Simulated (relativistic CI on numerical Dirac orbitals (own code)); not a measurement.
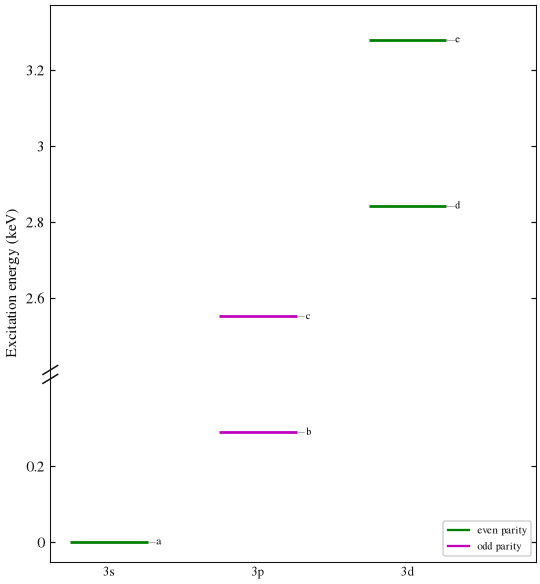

Fig. 1: The lowest levels of Sg XCVI (Sg⁹⁵⁺), with 5 of them lettered. a: 3s ²S₁/₂ at 0; b: 3p ²P°₁/₂ at 0.2879 keV; c: 3p ²P°₃/₂ at 2.550 keV; d: 3d ²D₃/₂ at 2.841 keV; e: 3d ²D₅/₂ at 3.279 keV.

# Sg⁹⁵⁺: relativistic CI calculation

- system: Sg⁹⁵⁺.
- method: Dirac-Coulomb-Breit CI, KLI orbitals optimised for each configuration, model QED (radiative potential, 1s self-energy scaled to tabulated hydrogen-like ionisation energies) (relativistic CI on numerical Dirac orbitals, in-house)

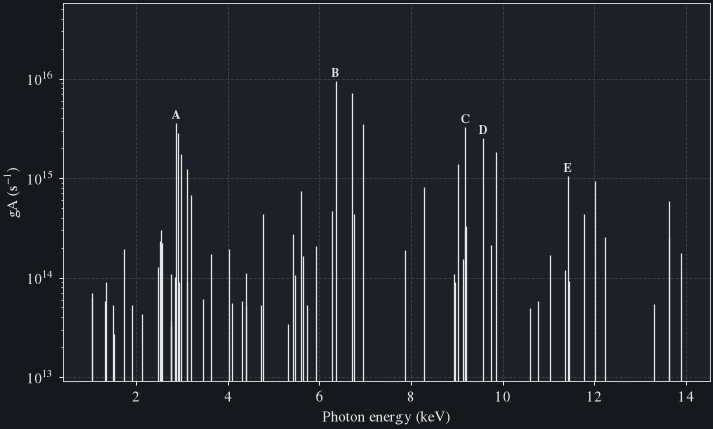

Fig. 2: The stronger electric dipole lines (weighted rates gA) for Sg⁹⁵⁺ (seaborgium, Z = 106). A: 5g ²G₉/₂ → 4f ²F°₇/₂, 2.862 keV, gA = 3.6×10¹⁵ s⁻¹; B: 4f ²F°₇/₂ → 3d ²D₅/₂, 6.350 keV, gA = 9.5×10¹⁵ s⁻¹; C: 5f ²F°₇/₂ → 3d ²D₅/₂, 9.184 keV, gA = 3.3×10¹⁵ s⁻¹; D: 5f ²F°₅/₂ → 3d ²D₃/₂, 9.578 keV, gA = 2.5×10¹⁵ s⁻¹; E: 6d ²D₅/₂ → 3p ²P°₃/₂, 11.42 keV, gA = 1.1×10¹⁵ s⁻¹. The strongest, B, lies in the X-ray region.

These pictures come from the run below.

### The input
```
atom Sg  Z=106  charge=95  electrons=11
nucleus A=269  rms_radius_fm=5.9666
hamiltonian dirac-coulomb  breit=on  qed=on  c_scale=1
orbitals kli  potential=per-configuration
slater_scale 1
correlation none
mixing on
configurations
  [Ne] 3s
  [Ne] 3p
  [Ne] 3d
  [Ne] 4s
  [Ne] 4p
  [Ne] 4d
  [Ne] 4f
  [Ne] 5s
  [Ne] 5p
  [Ne] 5d
  [Ne] 5f
  [Ne] 5g
  [Ne] 6s
  [Ne] 6p
  [Ne] 6d
end
```

The program writes its results to a structured record and prints no log; tables and figures of this report are taken from that record.

### The lowest 26 levels

```csv
Configuration,Level,E (keV),LS purity (%),Landé g,Lifetime (s; – stable or not computed)
3s,²S₁/₂,0,100,1.956,–
3p,²P°₁/₂,0.2879,100,0.619,1.1×10⁻¹¹
3p,²P°₃/₂,2.550,100,1.302,1.3×10⁻¹⁴
3d,²D₃/₂,2.841,100,0.768,1.8×10⁻¹⁴
3d,²D₅/₂,3.279,100,1.171,5.7×10⁻¹³
4s,²S₁/₂,8.156,100,1.977,2.2×10⁻¹⁵
4p,²P°₁/₂,8.272,100,0.641,1.8×10⁻¹⁵
4p,²P°₃/₂,9.195,100,1.316,6.3×10⁻¹⁵
4d,²D₃/₂,9.305,100,0.782,2.1×10⁻¹⁵
4d,²D₅/₂,9.494,100,1.184,1.7×10⁻¹⁵
4f,²F°₅/₂,9.545,100,0.841,7.8×10⁻¹⁶
4f,²F°₇/₂,9.629,100,1.127,8.4×10⁻¹⁶
5s,²S₁/₂,11.72,100,1.987,2.8×10⁻¹⁵
5p,²P°₁/₂,11.78,100,0.650,2.4×10⁻¹⁵
5p,²P°₃/₂,12.24,100,1.323,7.2×10⁻¹⁵
5d,²D₃/₂,12.30,100,0.788,2.7×10⁻¹⁵
5d,²D₅/₂,12.39,100,1.190,2.3×10⁻¹⁵
5f,²F°₅/₂,12.42,100,0.846,1.5×10⁻¹⁵
5f,²F°₇/₂,12.46,100,1.133,1.6×10⁻¹⁵
5g,²G₇/₂,12.47,100,0.879,2.6×10⁻¹⁵
5g,²G₉/₂,12.49,100,1.101,2.7×10⁻¹⁵
6s,²S₁/₂,13.59,100,1.992,4.1×10⁻¹⁵
6p,²P°₁/₂,13.62,100,0.655,3.4×10⁻¹⁵
6p,²P°₃/₂,13.88,100,1.326,9.3×10⁻¹⁵
6d,²D₃/₂,13.91,100,0.792,3.8×10⁻¹⁵
6d,²D₅/₂,13.97,100,1.193,3.4×10⁻¹⁵
```

### Key numbers

- outcome: converged
- lowest level: 3s ²S₁/₂
- first excited level: 3p ²P°₁/₂, 2,322,319 cm⁻¹
- ionisation energy: 17531.297 eV
- levels computed: 26
- SCF iterations: 93
- hardware: 1 CPU thread, shared host
- wall time: 0.6 s

### Notes

To bear in mind: only a limited list of configurations is included, so lower levels can be missing.
